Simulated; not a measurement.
# ZrS2 on MoTe2: bands of a van der Waals stack, part 3 of 4

On which sheet do the band edges of ZrS2 on MoTe2 lie?

DFT, PBE, plane-wave PAW, default files, scalar-relativistic (the session's first sound run).

So far, gap on the k-mesh (eV): step 2 (relaxation) 0.129.

### 3. Unfolding onto the small cell (continued)

Broadened DOS, unweighted empty DOS against E, zero at the valence-band maximum; read off at these points:

```csv
E (eV),"broadened DOS, unweighted empty DOS (states/eV/cell)"
-0.97,0
-0.67,1.3e-4
-0.47,0.00319
-0.17,0.0881
0.03,0.348
0.33,1.03
0.63,1.60
0.83,2.15
1.13,3.54
1.33,4.82
1.63,5.81
1.83,5.54
2.13,5.41
2.43,4.99
2.63,4.69
2.93,4.10
3.13,3.52
3.43,3.60
```

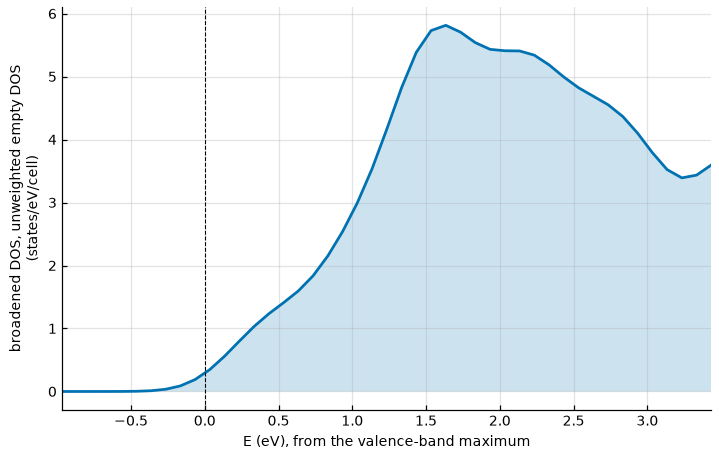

Broadened DOS, unweighted empty DOS, plotted against E.

The spectra weight each projected shell by its atomic cross section (Dirac–Hartree–Slater) and angular factor, for linear light with the analyser at 30° from the polarisation. Broadening, on top of any smearing of the DOS itself: a Gaussian of 0.35 eV and a Lorentzian of 0.05 eV plus 0 times the binding energy (full widths), Fermi edge at 300 K. Each atom is damped by exp[−depth/(λ cos θ)], θ = 0° from the normal, λ from the universal curve. Curves are cut 10 eV under the photon energy, above any shell that the free atom's threshold puts out of reach, or at the lower edge of the window: 11.2 eV at 21.2 eV, 29.7 eV at 40.8 eV, 29.7 eV at 150 eV, 29.7 eV at 1486.7 eV and 29.7 eV at 8047.8 eV. A star in tables and legends marks shells that hold the states left over by the projection (0.8 % of the filled ones), a stand-in for orbitals that the files don't project on. Dipole terms alone, which is rough above 3 keV; no background, satellites or final-state effects.

How the area divides among the shells (%):

```
shell  21.2 eV  40.8 eV  150 eV  1486.7 eV  8047.8 eV
 S 3s      0.0      7.3    19.8       12.6       12.5
 S 3p     30.9      5.8    48.4        6.4        1.0
Zr 4p      0.0     55.3    16.5       45.9       37.5
Zr 4d     25.7     16.3     6.1        4.4        0.6
Te 5s      0.1      0.4     2.9        8.0       24.8
Te 5p     18.4      2.1     1.8       12.2       19.8
Mo 4d     24.7     12.5     3.8        9.5        1.8
```

Cross sections used, in Mb an electron:

```csv
shell,21.2 eV,40.8 eV,150 eV,1486.7 eV,8047.8 eV
S 3s,-,0.21,0.067,9.8e-4,1.5e-5
S 3p,1.1,0.14,0.071,2.5e-4,8.4e-7
Zr 4p,-,1.0,0.056,0.0024,3.5e-5
Zr 4d,5.5,0.79,0.047,5.6e-4,1.5e-6
Te 5s,0.034,0.053,0.027,8.4e-4,3.3e-5
Te 5p,1.4,0.15,0.013,6.2e-4,1.4e-5
Mo 4d,5.0,1.6,0.047,8.4e-4,2.5e-6
```

Regions along c: top from 12.2 to 23.4 Å, bottom from 0.2 to 12.2 Å.

States with weight above 0.08 nearest the zero at K of the zone, within the window kept, -5.3 to 3.3 eV (levels that the program groups as degenerate share a row):

```
E (eV)  weight, total  weight, top  weight, bottom
 -2.64           1.00         0.37            0.63
 -2.54           1.00         0.91            0.09
 -1.51           1.00         0.08            0.92
  0.00           1.00         0.00            1.00
  0.98           1.00         0.00            1.00
  1.71           1.00         1.00            0.00
  1.97           1.00         0.09            0.91
  2.22           1.00         0.75            0.25
  2.32           1.00         0.92            0.08
  2.55           1.00         0.24            0.76
```

States with weight above 0.08 nearest the zero at Γ of the zone, within the window kept, -5.3 to 3.3 eV (levels that the program groups as degenerate share a row):

| E (eV) | weight, total | weight, top | weight, bottom |
| --- | --- | --- | --- |
| -2.17 | 1.00 | 0.73 | 0.27 |
| -1.72 | 2.00 | 0.00 | 2.00 |
| -1.19 | 1.00 | 0.25 | 0.75 |
| -0.94 | 2.00 | 0.05 | 1.95 |
| -0.84 | 2.00 | 1.95 | 0.05 |
| -0.21 | 1.00 | 0.07 | 0.93 |
| 0.85 | 2.00 | 2.00 | 0.00 |
| 1.67 | 1.00 | 0.97 | 0.03 |
| 2.96 | 2.00 | 0.01 | 1.99 |
| 3.25 | 2.00 | 0.01 | 1.99 |

States with weight above 0.08 nearest the zero at M of the zone, within the window kept, -5.3 to 3.3 eV (levels that the program groups as degenerate share a row):

```csv
E (eV),"weight, total","weight, top","weight, bottom"
-2.29,1.00,0.00,1.00
-2.25,1.00,0.85,0.14
-1.77,1.00,1.00,0.00
-1.37,1.00,0.13,0.87
-0.66,1.00,0.05,0.95
-0.42,1.00,0.00,1.00
0.13,1.00,0.95,0.04
1.32,1.00,0.00,1.00
1.68,1.00,0.01,0.99
2.74,1.00,1.00,0.00
```

The largest force component on a free atom is 0.143 eV/Å. The relaxation held a dispersion term that this run leaves out, so the two needn't agree; the term doesn't enter the levels.

### 4. Unfolding onto the lower sheet

The two sheets share one cell, so nothing needs unfolding; each state is weighed by the sheet it lies on.

Input file input.yaml:

```yaml
crystal:
  lattice:
    - [3.5951159275, 0.0, 0.0]
    - [-1.7975579638, 3.1134617228, 0.0]
    - [0.0, 0.0, 23.6456139903]
  atoms:
    - { symbol: S, position: [0.6666666667, 0.3333333333, 0.7142144506] }
    - { symbol: Zr, position: [0.0, 0.0, 0.6514947779] }
    - { symbol: S, position: [0.3333333333, 0.6666666667, 0.5888790082] }
    - { symbol: Te, position: [0.3333333333, 0.6666666667, 0.4378907402] }
    - { symbol: Mo, position: [0.0, 0.0, 0.3625396361] }
    - { symbol: Te, position: [0.3333333333, 0.6666666667, 0.2871245521] }
kpoints:
  mp_grid: { grid: [12, 12, 1] }
scf:
  occupations: { method: fermi_dirac, width: 0.02 }
  n_extra_bands: 10
hamiltonian:
  xc: pbe
  pseudopotentials: { kind: paw }
output:
  forces: true
  write_potential: true
  volumetric_format: []
  eigenstates:
    kpoints:
      - [0.33333333, 0.33333333, 0.0]
      - [0.31666667, 0.31666667, 0.0]
      - [0.3, 0.3, 0.0]
      - [0.28333333, 0.28333333, 0.0]
      - [0.26666667, 0.26666667, 0.0]
      - [0.25, 0.25, 0.0]
      # [... 40 more points ...]
      - [0.36666667, 0.26666667, 0.0]
      - [0.35, 0.3, 0.0]
    e_range: [-6.0, 4.0]
    unfold:
      supercell_matrix: [[1, 0, 0], [0, 1, 0], [0, 0, 1]]
      layers: { axis: 3, edges: [0.01, 0.51405, 0.99] }
efield:
  axis: 3
  dipole_correction: true
```

On the command line:

```bash
dft run input.yaml --threads 4 --pin off --max-ram 12288MiB --backend cpu --events-out ev --progress --plain --runs-dir out
```

Numbers of over 12 decimals in the logs are rounded to 6 here.

Log:

```text
[...]
Crystal: 6 atoms, lattice volume = 264.671 Å³
Basis set: ecut = 420 eV, 5095 PW (Γ), exchange–correlation on 50×50×320 points (8 copies of the dense FFT grid, shifted against one another)
Bands: 45, of which v1, the nominal top of the filled ones, is band 35 counted from 1 (34 counted from 0)
Symmetry: 6 space group operations
[...]
k-points: 19 of 144 (time reversal used)
[...]
SCF iter   1: F=—  HF=-24909.312301 eV  |F-HF|=—  |Δ(HF+E_count)|=         —  Δρ=2.87e-3  dr2=1.56e-1  ethr=1.77e-3  p=-0.087 e·Å  D=-5.96e-2 V/Å  ΔV_dip=1.41 eV  dr2_dipole=8.39e-2  V_vac-E_F(+/−)=5.79/4.38 eV  ⟨swp⟩=10.0  Hψ=4019  notcnv=0  defer=3
[...]
SCF iter  11: F=-24909.288703 eV  HF=-24909.288703 eV  |F-HF|=1.94e-9  |Δ(HF+E_count)|=   4.18e-8  Δρ=1.01e-6  dr2=5.21e-9  ethr=1.43e-10  p=-0.035 e·Å  D=-2.40e-2 V/Å  ΔV_dip=0.57 eV  dr2_dipole=1.62e-9  V_vac-E_F(+/−)=5.46/4.89 eV  ⟨swp⟩=19.3  Hψ=6217  notcnv=0
SCF 1 converged in 11 iterations: F = -24909.288703 eV  dr2 = 5.21e-9
[...]
SCF converged after 11 iterations
Free energy (F): -24909.288703 eV
[...]
Internal energy: -24909.288454 eV  (E = F + TS)
E sigma→0 (E₀):  -24909.288579 eV
Entropy (-TS):   -0.000249 eV (-0.042 meV/atom)
Fermi energy:    3.153664 eV
Dipole field:    D = -0.024054 V/Å  (p = -0.035183 e·Å, saw-weighted, corrected)
Work function:   Φ+ = 5.4563 eV   Φ− = 4.8875 eV
[...]
--- Forces (eV/Å), atoms counted from 1 ---
  atom   1  S     -0.00000000     0.00000000     0.10082300
  atom   2  Zr     0.00000000     0.00000000     0.06668607
  atom   3  S      0.00000000    -0.00000000     0.00052603
  atom   4  Te    -0.00000000    -0.00000000     0.00868051
  atom   5  Mo     0.00000000     0.00000000    -0.03359864
  atom   6  Te    -0.00000000    -0.00000000    -0.14309360
  max |Σ_I F_I| component: 2.34e-5 eV/Å
--- Band table (eV; the first three rows and the last of 19) ---
  k-point 0: bands = [... 31 lower, 2.1600, 2.2521, 2.2521, 2.8851, 3.9421, 3.9421, 4.7622, 6.0527, ... 6 higher]
  k-point 1: bands = [... 31 lower, 2.0237, 2.0530, 2.3913, 2.8663, 4.0013, 4.2008, 4.8686, 5.6952, ... 6 higher]
  k-point 2: bands = [... 31 lower, 1.6725, 1.7427, 2.4573, 2.7469, 3.8963, 4.6992, 5.0017, 5.1724, ... 6 higher]
  k-point 18: bands = [... 31 lower, 0.4527, 0.5538, 1.5821, 3.0947, 4.0742, 4.8087, 5.0630, 5.3152, ... 6 higher]
```

Run time: 23 s. Hardware: 4 threads of Arm Neoverse V1, shared host; peak memory 0.81 GiB.

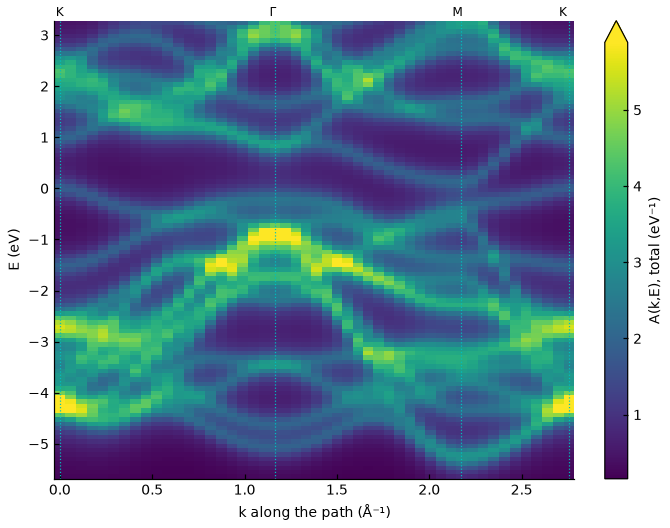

A(k,E), total over k along the path and E. Zero: valence-band maximum.

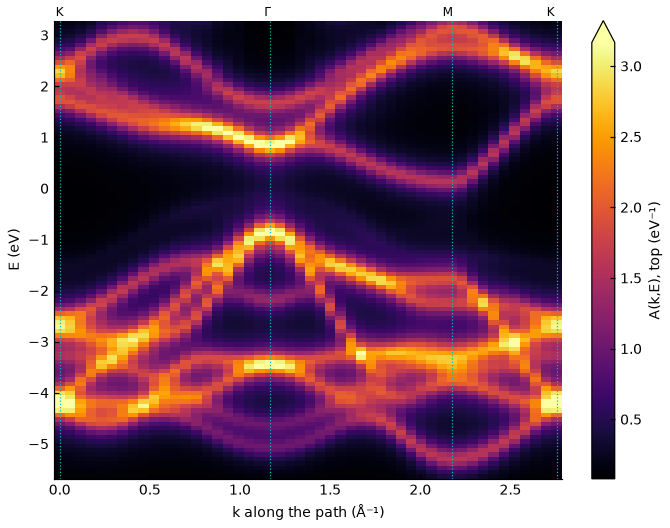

A(k,E), top over k along the path and E. Zero: valence-band maximum.

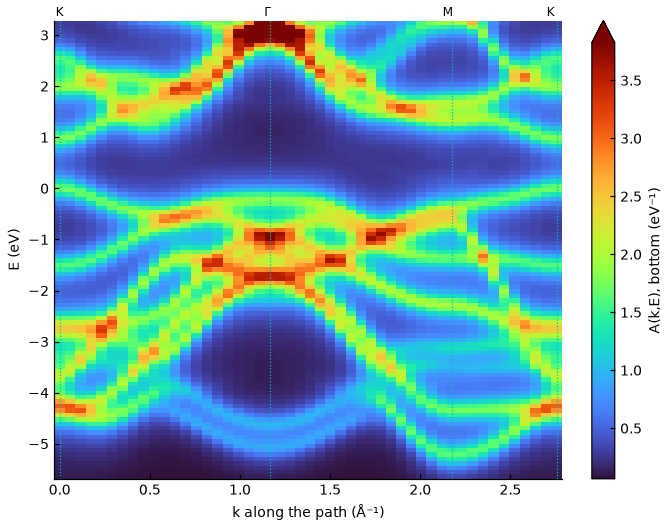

A(k,E), bottom over k along the path and E. Zero: valence-band maximum.

Peaks of A(k,E) at the labelled points: for each region the eleven nearest the zero at most, each over 6 % of that point's highest, and the highest may be left out; weight and spread sum the levels within three half widths or 0.3 eV, so near peaks share levels. Peaks of the spectral function, the first 40 of 73 rows:

```
point  weight on  E (eV)  A (1/eV)  weight near the peak  rms spread of levels (eV)
    K      total   -4.22     7.037                     6                      0.229
    K      total   -3.68     3.223                     6                      0.358
    K      total   -3.28     3.042                     4                      0.365
    K      total   -2.72     5.543                     5                      0.256
    K      total   -1.52     1.915                     1                          0
    K      total       0     1.822                     1                          0
    K      total    0.98     1.982                     1                          0
    K      total    2.26     4.278                     5                       0.29
    K        top   -4.18     4.152                 2.998                      0.098
    K        top   -3.26     1.532                 1.665                      0.242
    K        top    -2.7     3.097                 2.931                      0.262
    K        top    1.74     1.994                 2.761                      0.271
    K        top    2.28     2.866                 2.999                      0.292
    K     bottom   -4.26     3.038                 2.011                      0.083
    K     bottom   -3.66      2.19                 2.431                      0.355
    K     bottom   -2.76     2.473                 2.069                      0.242
    K     bottom   -1.52     1.622                 0.921                          0
    K     bottom       0     1.735                 0.998                          0
    K     bottom    0.98     1.776                     1                          0
    K     bottom    1.98     1.877                 2.001                      0.268
    K     bottom    2.54     1.608                 1.999                      0.268
    Γ      total   -5.06     1.942                     2                      0.232
    Γ      total   -4.62     1.996                     2                      0.232
    Γ      total   -3.44     3.405                     2                          0
    Γ      total   -2.14     2.495                     3                      0.215
    Γ      total   -1.72     4.108                     4                      0.349
    Γ      total    -0.9     6.982                     5                      0.127
    Γ      total   -0.22     2.421                     1                          0
    Γ      total    0.84     3.508                     2                          0
    Γ      total    1.66     1.983                     1                          0
    Γ      total       3      4.41                     4                      0.145
    Γ      total     3.2     4.392                     4                      0.145
    Γ        top   -5.06     1.022                 1.002                      0.232
    Γ        top   -4.62     1.005                 1.002                      0.232
    Γ        top   -3.44     3.276                     2                          0
    Γ        top   -2.18     1.346                 0.726                      0.014
    Γ        top   -0.84     3.379                 2.252                       0.11
    Γ        top    0.84     3.328                     2                          0
    Γ        top    1.66     1.751                 0.966                          0
    Γ     bottom   -5.06      0.92                 0.998                      0.232
```

The planar mean, electrostatic potential oscillates, so the rows of the table below give means over windows of 1 Å about each position, cut where the curve ends. Its maxima inside the range that stand out by 2 % of the span (Å: eV): 6.8: 0.570, 10.3: 0.571, 12.4: 4.61. Its minima: 6.2: -2.88, 8.6: -13.6, 10.9: -2.88, 15.4: -14.7.

From the valence-band maximum. Table of planar mean, electrostatic potential by z; means over each step:

```csv
z (Å),"planar mean, electrostatic potential (eV)"
0,5.17
1,5.01
2,4.95
3,4.94
4,4.91
5,4.33
6,-0.592
7,-1.53
8,-8.11
9,-9.39
10,-2.13
11,-1.06
12,4.01
13,2.11
14,-5.64
15,-10.9
16,-9.28
17,-4.62
18,3.66
19,5.44
20,5.51
21,5.51
22,5.51
23,5.39
```

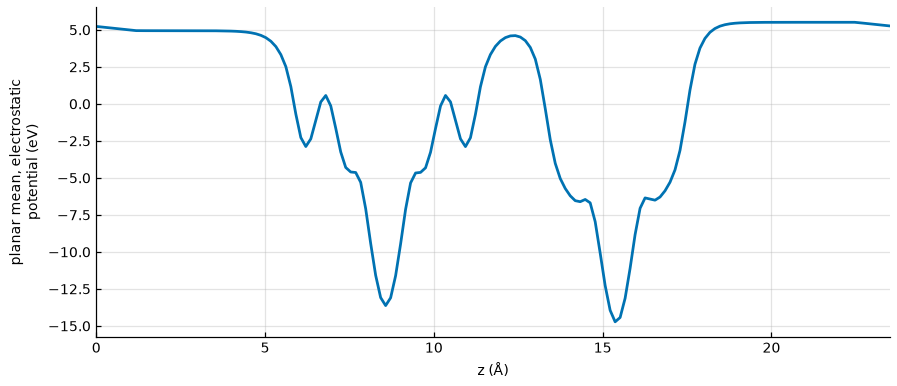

Planar mean, electrostatic potential against z.

Regions along c: top from 12.2 to 23.4 Å, bottom from 0.2 to 12.2 Å.

States with weight above 0.08 nearest the zero at K of the zone, within the window kept, -5.3 to 3.3 eV (levels that the program groups as degenerate share a row):

(Unchanged from step 3.)

States with weight above 0.08 nearest the zero at Γ of the zone, within the window kept, -5.3 to 3.3 eV (levels that the program groups as degenerate share a row):

(Unchanged from step 3.)

States with weight above 0.08 nearest the zero at M of the zone, within the window kept, -5.3 to 3.3 eV (levels that the program groups as degenerate share a row):

(Unchanged from step 3.)

The largest force component on a free atom is 0.143 eV/Å. The relaxation held a dispersion term that this run leaves out, so the two needn't agree; the term doesn't enter the levels.

### 5. With spin–orbit coupling

This step: DFT, PBE, plane-wave PAW, default files, with spin-orbit coupling.

Spin–orbit coupling splits and shifts levels of heavy atoms, so the bands are solved again with spinors.

input.yaml, the sections that differ from step 4:

```yaml
kpoints:
  mp_grid: { grid: [12, 12, 1] }
  band_path:
    path:
      - [0.3333333333333, 0.3333333333333, 0.0]
      - [0.0, 0.0, 0.0]
      - [0.5, 0.0, 0.0]
      - [0.3333333333333, 0.3333333333333, 0.0]
    npoints: 20
scf:
  occupations: { method: fermi_dirac, width: 0.02 }
  n_extra_bands: 20
hamiltonian:
  xc: pbe
  pseudopotentials: { kind: paw_fr }
output:
  forces: true
  write_potential: true
  volumetric_format: []
  fatbands: true
magnetization:
  noncollinear: true
  spin_orbit: true
# crystal, efield: as in step 4
```

Log:

```text
[...]
non-collinear run that drives no moment, with spin-orbit: no starting moment large enough to seed its density (crystal.atoms[].spin), no starting occupations that ask for one, no magnetisation constraint and no magnetic field, so the semilocal B_xc is pinned to zero
Crystal: 6 atoms, lattice volume = 264.671 Å³
Basis set: ecut = 420 eV, 5095 PW (Γ), exchange–correlation on 50×50×320 points (8 copies of the dense FFT grid, shifted against one another)
Bands: 90, of which v1, the nominal top of the filled ones, is band 70 counted from 1 (69 counted from 0)
Symmetry: 6 space group operations + 6 with time reversal
[...]
k-points: 19 of 144 (time reversal used)
Projection manifold: j_resolved (fully-relativistic pseudo-atomic orbitals)
[...]
SCF iter   1: F=—  HF=-24918.435434 eV  |F-HF|=—  |Δ(HF+E_count)|=         —  Δρ=4.07e-2  dr2=1.70e1  dr2_m=0.00e0 (ungated)  ethr=3.10e-3  |M|=0.00e0 ∫|m|=0.00e0 μB  |m|>n=0.0e0 m-floor=0.0e0 τ_xc=0.0e0  β_m=1.00  p=-0.000 e·Å  D=-1.05e-7 V/Å  ΔV_dip=0.00 eV  dr2_dipole=5.83e0  V_vac-E_F(+/−)=5.89/5.89 eV  ⟨swp⟩=7.9  Hψ=8441  notcnv=0  defer=60
[...]
spin=Noncollinear: LDOS preconditioning applied to the charge; magnetization (m_x, m_y, m_z) channels mix plain (no charge-response kernel on spin).
SCF iter   2: F=—  HF=-24917.394610 eV  |F-HF|=—  |Δ(HF+E_count)|=    1.04e0  Δρ=2.74e-2  dr2=2.38e0  dr2_m=0.00e0 (ungated)  ethr=3.10e-3  |M|=0.00e0 ∫|m|=0.00e0 μB  |m|>n=0.0e0 m-floor=0.0e0 τ_xc=0.0e0  β_m=0.47  p=0.007 e·Å  D=4.71e-3 V/Å  ΔV_dip=-0.11 eV  dr2_dipole=6.59e-3  V_vac-E_F(+/−)=4.75/4.86 eV  ⟨swp⟩=3.1  Hψ=3623  notcnv=0  defer=240
[...]
spin=Noncollinear: Resta preconditioning applied to the charge; magnetization (m_x, m_y, m_z) channels mix plain (no charge-response kernel on spin).
SCF iter   3: F=—  HF=-24916.871831 eV  |F-HF|=—  |Δ(HF+E_count)|=   5.23e-1  Δρ=9.58e-3  dr2=1.00e0  dr2_m=0.00e0 (ungated)  ethr=3.10e-3  |M|=0.00e0 ∫|m|=0.00e0 μB  |m|>n=0.0e0 m-floor=0.0e0 τ_xc=0.0e0  β_m=0.44  p=-0.138 e·Å  D=-9.46e-2 V/Å  ΔV_dip=2.24 eV  dr2_dipole=5.03e-1  V_vac-E_F(+/−)=6.28/4.05 eV  ⟨swp⟩=2.7  Hψ=2678  notcnv=0  defer=250
[...]
SCF iter  14: F=-24916.748718 eV  HF=-24916.748718 eV  |F-HF|=5.36e-9  |Δ(HF+E_count)|=   5.28e-8  Δρ=1.49e-6  dr2=1.06e-8  dr2_m=0.00e0 (ungated)  ethr=1.43e-10  |M|=0.00e0 ∫|m|=0.00e0 μB  |m|>n=0.0e0 m-floor=0.0e0 τ_xc=0.0e0  p=-0.039 e·Å  D=-2.67e-2 V/Å  ΔV_dip=0.63 eV  dr2_dipole=1.41e-10  V_vac-E_F(+/−)=5.43/4.80 eV  ⟨swp⟩=23.1  Hψ=14800  notcnv=0
SCF 1 converged in 14 iterations: F = -24916.748718 eV  dr2 = 1.06e-8
[...]
SCF converged after 14 iterations
Magnetization: |M| = 0.0000 μB,  M = (+0.0000, +0.0000, +0.0000) μB
Absolute magnetization: 0.0000 μB (∫|m|)
  site 0: m = (+0.0000, +0.0000, +0.0000) μB, |m| = 0.0000 μB  (R = 1.05 Å)
  site 1: m = (+0.0000, +0.0000, +0.0000) μB, |m| = 0.0000 μB  (R = 1.05 Å)
  site 2: m = (+0.0000, +0.0000, +0.0000) μB, |m| = 0.0000 μB  (R = 1.05 Å)
  site 3: m = (+0.0000, +0.0000, +0.0000) μB, |m| = 0.0000 μB  (R = 1.13 Å)
  site 4: m = (+0.0000, +0.0000, +0.0000) μB, |m| = 0.0000 μB  (R = 1.13 Å)
  site 5: m = (+0.0000, +0.0000, +0.0000) μB, |m| = 0.0000 μB  (R = 1.13 Å)
Free energy (F): -24916.748718 eV
[...]
Internal energy: -24916.748179 eV  (E = F + TS)
E sigma→0 (E₀):  -24916.748449 eV
Entropy (-TS):   -0.000539 eV (-0.090 meV/atom)
Fermi energy:    3.207651 eV
Dipole field:    D = -0.026638 V/Å  (p = -0.038962 e·Å, saw-weighted, corrected)
Work function:   Φ+ = 5.4295 eV   Φ− = 4.7996 eV
[...]
--- Forces (eV/Å), atoms counted from 1 ---
  atom   1  S      0.00000000     0.00000000     0.09941502
  atom   2  Zr     0.00000000     0.00000000     0.07658089
  atom   3  S     -0.00000000    -0.00000000    -0.00762651
  atom   4  Te     0.00000000    -0.00000000     0.02650720
  atom   5  Mo     0.00000000     0.00000000    -0.04027542
  atom   6  Te    -0.00000000    -0.00000000    -0.15461827
  max |Σ_I F_I| component: 1.71e-5 eV/Å
--- Band table (eV; the first three rows and the last of 19) ---
  k-point 0: bands = [... 66 lower, 2.3220, 2.3220, 2.8992, 2.8992, 3.9697, 3.9697, 3.9719, 3.9719, ... 16 higher]
  k-point 1: bands = [... 66 lower, 2.3706, 2.4133, 2.8588, 2.9067, 4.0286, 4.0301, 4.2289, 4.2294, ... 16 higher]
  k-point 2: bands = [... 66 lower, 2.3988, 2.4811, 2.7218, 2.8089, 3.9227, 3.9247, 4.7261, 4.7270, ... 16 higher]
  k-point 18: bands = [... 66 lower, 1.5522, 1.5762, 2.9772, 3.1952, 4.0425, 4.0741, 4.8364, 4.8365, ... 16 higher]
```

Wall time 3.7 min (4 threads); peak memory 2.4 GiB.

Numbers from this step:

* free energy: -24916.7487 eV
* energy at zero smearing: -24916.7484 eV
* smearing term TS: 5.39e-4 eV
* Fermi energy: 3.208 eV
* gap on the k-mesh: 0.05634 eV
* gap on the path: 0.0563 eV
* least direct gap on the path: 0.5057 eV
* valence top on path: 0 eV
* ionisation potential, upper face: 5.442 eV
* ionisation potential, lower face: 4.812 eV

Electronic bands along the path, in eV, zero at the valence-band maximum; v1 is the highest filled band, c1 the lowest empty one:

```csv
point,v4,v3,v2,v1,c1,c2,c3,c4
K,-1.64,-1.62,-0.22,0.00,0.85,0.88,1.64,1.64
Γ,-0.87,-0.87,-0.30,-0.30,0.77,0.77,0.78,0.78
M,-0.78,-0.78,-0.49,-0.49,0.06,0.06,1.20,1.20
K,-1.64,-1.62,-0.22,0.00,0.85,0.88,1.64,1.64
```

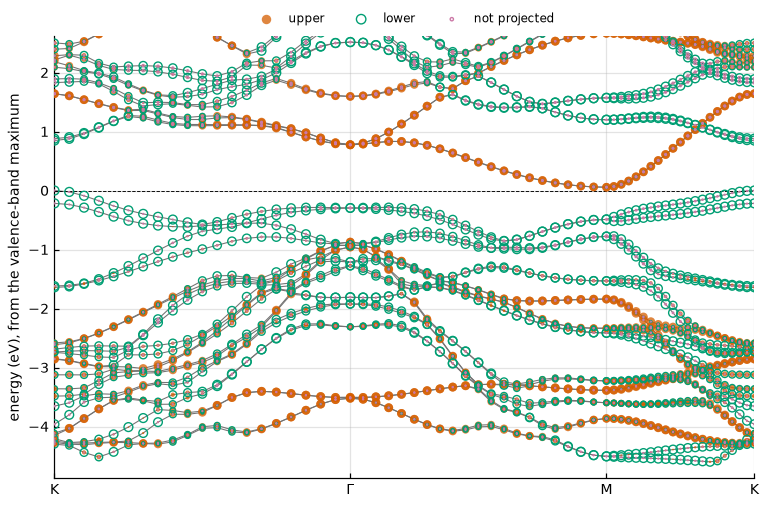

Electronic bands along the path; dots are coloured as in the legend, and their area grows with the weight.

The two runs compared:

| quantity | this run | base run | difference |
| --- | --- | --- | --- |
| ionisation potential, upper face (eV) | 5.442 | 5.5148 | -0.0728 |
| gap on the k-mesh (eV) | 0.056337 | 0.12912 | -0.0728 |

One result that differs is the gap on the k-mesh, 0.0563 eV against 0.129 eV.

(Part 3 of 4 ends here.)

[Logs are printed without paths, hosts, clocks, repeated set-up lines and the standing remarks that a program may print on its own settings, such as how far it seeks lower states.]

[Hosts, paths, dates, database ids (printed as entryN), source tags and the programs' standing remarks are cut or masked in the printed files.]

[Maps of the electrostatic potential energy from the program leave out the sawtooth potential of an applied field or a dipole correction, so their vacuum need not be flat; work functions include it.]
